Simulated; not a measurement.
# Geometry relaxation, with input and output: Co (part 1 of 2)

System: Co (1 atom in the cell).
Method: DFT, PBEsol, PAW with the program's default frozen-core files, scalar-relativistic, spin-polarised.

The structure was built on a prototype by a generator; it need not be a known phase. Its volume is 0.41 times that of the source entry. It belongs to a series of runs on one base structure; here: simple_hexagonal relaxed under pressure, PAW files. Figures and captions count atoms from 1; the log counts them from 0 in places.

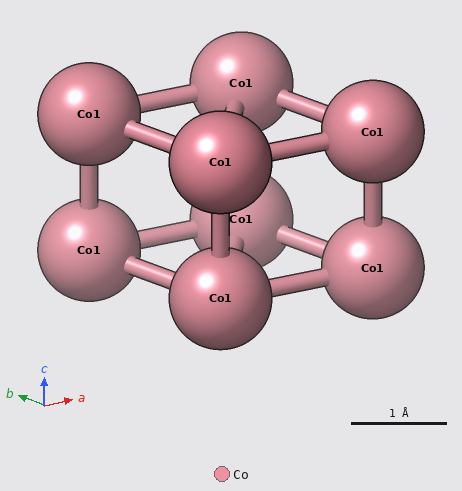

Fig. 1: The starting structure (ball-and-stick view of the cell of the calculation, seen at an oblique angle; atoms are numbered from 1 in the order of the input). An atom can appear more than once, as a periodic image. Near neighbours in the periodic cell (some may lie outside the picture): Co has 8 Co at 1.63 to 1.74 Å.

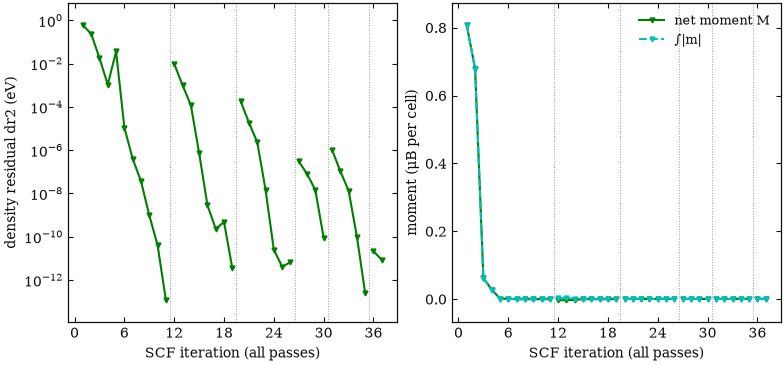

Fig. 2: Convergence of the self-consistent field: density residual dr2 and magnetic moment against the SCF iteration. The dotted lines part the SCF passes of the relaxation: geometry steps, rejected trials and re-solves on a re-selected basis. The 6 passes take 2 to 11 iterations each, 37 in all. The net moment goes from 0.8 to 0.0 μB per cell, and ∫|m| falls to zero.

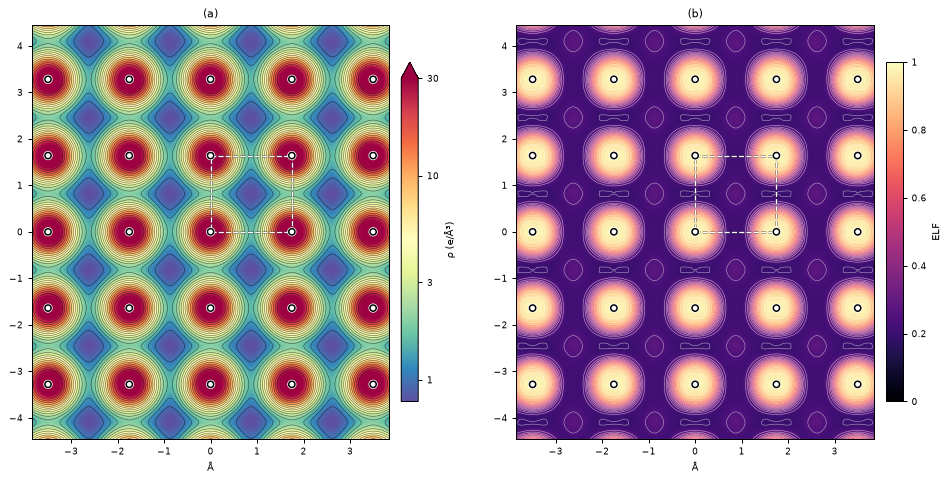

Fig. 3: (a) valence pseudo-density; (b) ELF on the (100) plane of the conventional cell. Circles mark the nuclei in the plane (Co). Atoms in the plane: Co. Co–Co (1.64 Å): ρ is about 1.9 e/Å³ halfway; the ELF is about 0.20 at the midpoint; no shared electron pair. Co–Co (1.75 Å): ρ at the midpoint is about 1.6 e/Å³; the ELF is about 0.20 at the midpoint (no shared electron pair). Away from the nuclei the density in this plane falls to 0.78 e/Å³ at its lowest. The strong features right at Co lie inside the PAW spheres (semicore, d or f shells) and say nothing about bonding. The fields are those of the smooth PAW valence density.

The input that produced these results follows, with the program's output.

Input
```yaml
crystal:
  lattice:
    - [1.7377758076, 0.0, 0.0]
    - [-0.8688879038, 1.5049579955, 0.0]
    - [0.0, 0.0, 1.6335092592]
  atoms:
    - { symbol: Co, position: [0.0, 0.0, 0.0], spin: 1.7 }
magnetization:
  spin_polarized: true
kpoints:
  mp_grid: { grid: [25, 25, 23] }
scf:
  occupations: { method: fermi_dirac, width: 0.1 }
hamiltonian:
  xc: pbesol
  pseudopotentials: { kind: paw }
output:
  forces: true
  stress: true
  eigenvalues: true
  write_density: true
  write_potential: true
  elf: true
  volumetric_format: npy
relax:
  f_tol: 0.005
  max_steps: 40
  cell: { p_target: 1600.0, stress_tol: 0.8 }
```

Run as:
```bash
dft run input.yaml --threads 2 --pin off --max-ram 7168MiB --backend cpu --events-out ev --progress --plain --runs-dir out
```

What the program printed
```
Engine: dft, x86_64-unknown-linux-gnu
Pseudopotentials: kind: paw
Pseudopotential: Co, paw, valence charge 17, recommended cutoff 420 eV (normal), Co.paw
Functional definition: PBEsol
  exchange = pbesol_x
  correlation = pbesol_c
Crystal: 1 atoms, lattice volume = 4.272 Å³
Basis set: ecut = 420 eV, 71 PW (Γ), exchange–correlation on 24×24×24 points (8 copies of the dense FFT grid, shifted against one another)
Bands: 14, of which v1, the nominal top of the filled ones, is band 9 counted from 1 (8 counted from 0)
Symmetry: 24 space group operations
Space group: P6/mmm (ITA 191), of the structure as read, at distance tolerance 1.6e-5 Å
Magnetic group: BNS 191.233 (UNI 1463), of the structure as read, at distance tolerance 1.6e-5 Å
k-points: 780 of 14375
Non-local potential: Co, projectors of the file, l = 0: 3, l = 1: 2, l = 2: 3, l = 3: 1
PAW form: soft (Blöchl's): semilocal exchange-correlation on the pseudo side does not see the compensation charge
PAW frozen core: Co, regenerated for the run's functional, and the local potential with it (the file was generated under x = pbe(κ = 0.804, μ = 0.2195149727645171), c = pbe(β = 0.06672455060314922))
PAW one-centre angular grid: Co, 590 points (default); XC on 64 Gauss nodes
Initial density: superposition of atomic densities (chi_scale 0.1, normalization cell)
Starting moments: Σ|m| = 1.7 μB on 1 of 1 site
Initial wavefunctions: pseudopotential atomic-orbital guess
Functional: x = pbesol(κ = 0.804, μ = 0.12345679012345678), c = pbesol(β = 0.046)
SCF iter   1: F=—  HF=-5050.529398 eV  |F-HF|=—  |Δ(HF+E_count)|=         —  Δρ=2.84e-1 (↑1.29e-1 ↓2.84e-1)  dr2=5.91e-1  dr2_m=1.32e0  M=0.807 μB ∫|m|=0.807 μB  β_m=0.30  ethr=3.10e-3  ⟨swp⟩=4.3  Hψ=103620  notcnv=0
Mixer restart at iter 1: flushing history
preconditioner: auto → none  [metal: Δε(μ)=0.003 eV  Ē_g=30.535 eV  σ=0.100 eV  W_gap=0.01  n_scr=0 (ndim 8)  ℏωp=53.9 eV  f_vac=0.000  D(μ)=0.62/eV (n_scr^D=8)]
SCF iter   2: F=—  HF=-5060.815080 eV  |F-HF|=—  |Δ(HF+E_count)|=    1.03e1  Δρ=2.23e-1 (↑1.15e-1 ↓2.23e-1)  dr2=2.41e-1  dr2_m=1.00e0  M=0.679 μB ∫|m|=0.679 μB  β_m=0.61  ethr=3.10e-3  ⟨swp⟩=2.5  Hψ=49334  notcnv=0  defer=1179
SCF iter   3: F=—  HF=-5077.009330 eV  |F-HF|=—  |Δ(HF+E_count)|=         —  Δρ=1.28e-1 (↑1.03e-1 ↓1.28e-1)  dr2=1.81e-2  dr2_m=5.21e-1  M=0.062 μB ∫|m|=0.062 μB  β_m=0.65  ethr=1.41e-3  ⟨swp⟩=3.2  Hψ=48519  notcnv=0  defer=1185
Mixer restart at iter 3: flushing history
SCF iter   4: F=—  HF=-5077.165308 eV  |F-HF|=—  |Δ(HF+E_count)|=   1.56e-1  Δρ=5.38e-2 (↑5.38e-2 ↓4.60e-2)  dr2=1.07e-3  dr2_m=9.72e-2  M=0.028 μB ∫|m|=0.028 μB  β_m=0.82  ethr=1.06e-4  ⟨swp⟩=2.4  Hψ=42383  notcnv=0  defer=1158
SCF iter   5: F=—  HF=-5077.241023 eV  |F-HF|=—  |Δ(HF+E_count)|=   7.57e-2  Δρ=2.44e-2 (↑2.12e-2 ↓2.44e-2)  dr2=3.64e-2  dr2_m=1.29e-4  M=0.002 μB ∫|m|=0.002 μB  β_m=0.59  ethr=6.28e-6  ⟨swp⟩=3.2  Hψ=51791  notcnv=0  defer=1180
SCF iter   6: F=—  HF=-5077.221173 eV  |F-HF|=—  |Δ(HF+E_count)|=   1.98e-2  Δρ=1.02e-3 (↑1.02e-3 ↓3.78e-4)  dr2=1.10e-5  dr2_m=1.03e-5  M=0.001 μB ∫|m|=0.001 μB  β_m=0.80  ethr=6.28e-6  ⟨swp⟩=2.8  Hψ=49789  notcnv=0  defer=1088
SCF iter   7: F=—  HF=-5077.221639 eV  |F-HF|=—  |Δ(HF+E_count)|=   4.66e-4  Δρ=2.54e-4 (↑2.54e-4 ↓9.57e-5)  dr2=3.99e-7  dr2_m=9.62e-7  M=0.000 μB ∫|m|=0.000 μB  β_m=0.90  ethr=6.45e-8  ⟨swp⟩=2.7  Hψ=38579  notcnv=0  defer=1077
SCF iter   8: F=—  HF=-5077.221679 eV  |F-HF|=—  |Δ(HF+E_count)|=   3.99e-5  Δρ=2.49e-5 (↑2.33e-5 ↓2.49e-5)  dr2=3.69e-8  dr2_m=7.98e-10  M=-0.000 μB ∫|m|=0.000 μB  β_m=0.93  ethr=2.35e-9  ⟨swp⟩=2.4  Hψ=35038  notcnv=0  defer=1077
SCF iter   9: F=—  HF=-5077.221680 eV  |F-HF|=—  |Δ(HF+E_count)|=   8.07e-7  Δρ=5.90e-6 (↑5.90e-6 ↓3.05e-6)  dr2=9.75e-10  dr2_m=3.08e-10  M=-0.000 μB ∫|m|=0.000 μB  β_m=0.92  ethr=2.17e-10  ⟨swp⟩=2.5  Hψ=34704  notcnv=0  defer=1077
SCF iter  10: F=—  HF=-5077.221680 eV  |F-HF|=—  |Δ(HF+E_count)|=   2.56e-8  Δρ=9.01e-7 (↑9.01e-7 ↓7.87e-7)  dr2=4.00e-11  dr2_m=2.35e-12  M=-0.000 μB ∫|m|=0.000 μB  β_m=0.96  ethr=5.73e-12  ⟨swp⟩=2.3  Hψ=33360  notcnv=0  defer=1077
SCF iter  11: F=-5077.221680 eV  HF=-5077.221680 eV  |F-HF|=9.09e-13  |Δ(HF+E_count)|=   1.95e-9  Δρ=1.27e-7 (↑1.14e-7 ↓1.27e-7)  dr2=1.16e-13  dr2_m=4.91e-13  M=0.000 μB ∫|m|=0.000 μB  ethr=1.00e-12  ⟨swp⟩=8.1  Hψ=120100  notcnv=0
WARN: the starting moments were not kept: the SCF closed with an absolute magnetisation of 2.8e-7 μB, where they sum to 1.7 μB in size (1 site). That is at most 0.1 of that sum. Measured as dr2_m measures the in/out step, that magnetisation stands 2.3e-13 eV from none, at or under the dr2_threshold of 1.0e-7 eV: it is no larger than a step whose dr2_m would equal this threshold. The system may hold no moment; this SCF shows only that its start led to no more than that. To try another start: raise the starting moments (crystal.atoms[].spin, magnetization.per_species, magnetization.initial_magnetization, or on a non-collinear deck that types none of these the spinor_matrix: blocks that start its atoms; where the total moment is fixed, keep their sum and leave initial_magnetization as it is; typed ones take the place of any that the run laid by itself, positive ones on a crystal's lanthanoids without a Hubbard term where scf.initial_density.shell_occupations: [] is typed) or, if the notice of its spin-set hold's release reads "site moments contracting" or "site moments show no strong build", lengthen the hold (scf.mixing.spin_hold: { on: { confirm: 4 } }). Each may lead to a state that holds a moment. A second SCF, from the converged charge density, with the starting moments and any scf.initial_density.shell_occupations laid on it anew, would have followed, and was not run: the deck does not ask for one (magnetization.retry_lost_moments is false, the default). To let it run, set magnetization.retry_lost_moments: true and run the deck again, where that key's refused combinations let it; where memory then withholds it, that run's warning says so.
SCF 1 converged in 11 iterations: F = -5077.221680 eV  dr2 = 1.16e-13
  greatest PAW one-centre occupation: 1.020 electrons in one spin orbital (limit 2), on the Co atom at site 0 (counted from 0), in its partial waves of l = 1
relax step   1: F+E_penalty+E_count = -5077.22168018 eV  Δ(F+E_penalty+E_count) = +0.000e0 eV  max|allowed force component| = 0.000e0 eV/Å  Δτ_max = 0.0000 Å  P = +1683.201 GPa  Ω = 4.272 Å³  (11 SCF iters, accepted)
Crystal: 1 atoms, lattice volume = 4.354 Å³
Basis set: ecut = 420 eV, 83 PW (Γ), exchange–correlation on 24×24×24 points (8 copies of the dense FFT grid, shifted against one another)
Initial density: handed on by an earlier stage of this run
Starting moments: Σ|m| = 1.7 μB on 1 of 1 site; this step starts from the density that it was given
Initial wavefunctions: those handed on with the density
iter 1 solved again at ethr=5.74e-5 eV; its pass at ethr=3.10e-3 eV (dr2=9.76e-3 eV) is discarded
SCF iter   1: F=—  HF=-5078.060132 eV  |F-HF|=—  |Δ(HF+E_count)|=         —  Δρ=1.48e-2 (↑1.12e-2 ↓1.48e-2)  dr2=9.83e-3  dr2_m=7.97e-4  M=-0.003 μB ∫|m|=0.003 μB  β_m=0.30  ethr=5.74e-5  ⟨swp⟩=1.4  Hψ=126625  notcnv=0
preconditioner: auto → none  [metal: Δε(μ)=0.008 eV  Ē_g=53.754 eV  σ=0.100 eV  W_gap=0.02  n_scr=0 (ndim 8)  ℏωp=68.9 eV  f_vac=0.000  D(μ)=0.67/eV (n_scr^D=8)]
SCF iter   2: F=—  HF=-5078.058266 eV  |F-HF|=—  |Δ(HF+E_count)|=   1.87e-3  Δρ=6.18e-3 (↑4.11e-3 ↓6.18e-3)  dr2=1.01e-3  dr2_m=4.10e-4  M=-0.003 μB ∫|m|=0.003 μB  β_m=0.39  ethr=5.74e-5  ⟨swp⟩=2.5  Hψ=33380  notcnv=0
SCF iter   3: F=—  HF=-5078.059000 eV  |F-HF|=—  |Δ(HF+E_count)|=   7.34e-4  Δρ=2.62e-3 (↑1.68e-3 ↓2.62e-3)  dr2=1.22e-4  dr2_m=1.07e-4  M=-0.002 μB ∫|m|=0.002 μB  β_m=0.61  ethr=5.93e-6  ⟨swp⟩=2.2  Hψ=31800  notcnv=0
SCF iter   4: F=—  HF=-5078.059330 eV  |F-HF|=—  |Δ(HF+E_count)|=   3.30e-4  Δρ=1.88e-4 (↑1.88e-4 ↓1.04e-4)  dr2=7.38e-7  dr2_m=4.81e-7  M=-0.000 μB ∫|m|=0.000 μB  β_m=0.80  ethr=7.17e-7  ⟨swp⟩=2.0  Hψ=35260  notcnv=0
SCF iter   5: F=—  HF=-5078.059329 eV  |F-HF|=—  |Δ(HF+E_count)|=   5.53e-7  Δρ=4.77e-5 (↑4.77e-5 ↓3.31e-5)  dr2=2.91e-9  dr2_m=6.39e-8  M=-0.000 μB ∫|m|=0.000 μB  β_m=0.87  ethr=5.88e-10  ⟨swp⟩=11.0  Hψ=170094  notcnv=0
iter 6 did not close the SCF: its close was put off for a magnetic moment that had not settled (scf_convergence_deferred on its scf_iter line)
SCF iter   6: F=-5078.059329 eV  HF=-5078.059329 eV  |F-HF|=2.87e-9  |Δ(HF+E_count)|=   3.85e-8  Δρ=2.57e-5 (↑2.43e-5 ↓2.57e-5)  dr2=2.29e-10  dr2_m=2.49e-8  M=-0.000 μB ∫|m|=0.000 μB  β_m=0.93  ethr=1.71e-11  ⟨swp⟩=8.3  Hψ=135440  notcnv=0
iter 7 did not close the SCF: its close was put off for a magnetic moment that had not settled (scf_convergence_deferred on its scf_iter line)
SCF iter   7: F=-5078.059329 eV  HF=-5078.059329 eV  |F-HF|=1.01e-10  |Δ(HF+E_count)|=   5.56e-9  Δρ=6.54e-6 (↑6.54e-6 ↓2.29e-6)  dr2=4.77e-10  dr2_m=6.99e-10  M=-0.000 μB ∫|m|=0.000 μB  β_m=0.96  ethr=1.35e-12  ⟨swp⟩=4.6  Hψ=108800  notcnv=0
SCF iter   8: F=-5078.059329 eV  HF=-5078.059329 eV  |F-HF|=0.00e0  |Δ(HF+E_count)|=  3.64e-11  Δρ=5.01e-7 (↑5.01e-7 ↓2.62e-7)  dr2=3.40e-12  dr2_m=4.17e-12  M=-0.000 μB ∫|m|=0.000 μB  ethr=1.35e-12  ⟨swp⟩=4.6  Hψ=99571  notcnv=0
the starting moments were not kept: the SCF closed with an absolute magnetisation of 8.7e-7 μB, where they sum to 1.7 μB in size (1 site). That is at most 0.1 of that sum. Measured as dr2_m measures the in/out step, that magnetisation stands 2.4e-12 eV from none, at or under the dr2_threshold of 1.0e-7 eV: it is no larger than a step whose dr2_m would equal this threshold.
SCF 2 converged in 8 iterations: F = -5078.059329 eV  dr2 = 3.40e-12
  greatest PAW one-centre occupation: 1.019 electrons in one spin orbital (limit 2), on the Co atom at site 0 (counted from 0), in its partial waves of l = 1
relax step   2: F+E_penalty+E_count = -5078.05932947 eV  Δ(F+E_penalty+E_count) = -8.376e-1 eV  max|allowed force component| = 0.000e0 eV/Å  Δτ_max = 0.0000 Å  P = +1586.464 GPa  Ω = 4.354 Å³  energy of the carried Pulay correction = -3.015e-3 eV  (8 SCF iters, accepted)
Crystal: 1 atoms, lattice volume = 4.343 Å³
iter 1 solved again at ethr=1.07e-6 eV; its pass at ethr=3.10e-3 eV (dr2=1.81e-4 eV) is discarded
```

The run behind this took 36 s of wall time on 2 threads of Intel Xeon Platinum 8375C (Ice Lake), with a peak memory of 0.49 GiB. The host was shared, so the time is rough. The program was a development build.
